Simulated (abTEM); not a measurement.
# Simulated microscope pictures of HfRh₃ along [001]

HfRh₃, cubic, space group Pm3̄m (No. 221); a = 3.952 Å. Multislice simulation (abTEM) with 200 keV electrons focused to a probe of 21 mrad half-angle, through 40 Å of crystal along [001], with the atoms at rest. The potential is that of free atoms plus the change by bonding from a PBE density from GPAW (a 450 eV cutoff and 6 × 6 × 6 k-points). Symbols in the lower left quarter mark the atom columns.

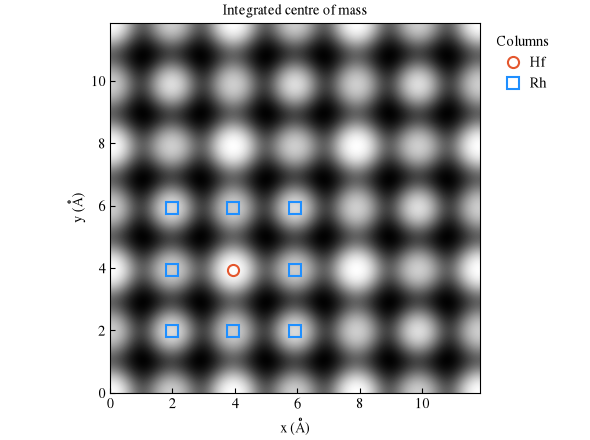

The integrated centre-of-mass signal is built from the deflection of the beam and is bright on the atoms; here the Hf column is the brightest and Rh the faintest of the columns.

Whether HfRh₃ takes this structure at room conditions isn't tested here.

The run (abTEM, STEM image, HfRh3) took 17 s on 1 thread of Arm Neoverse N1, shared host.
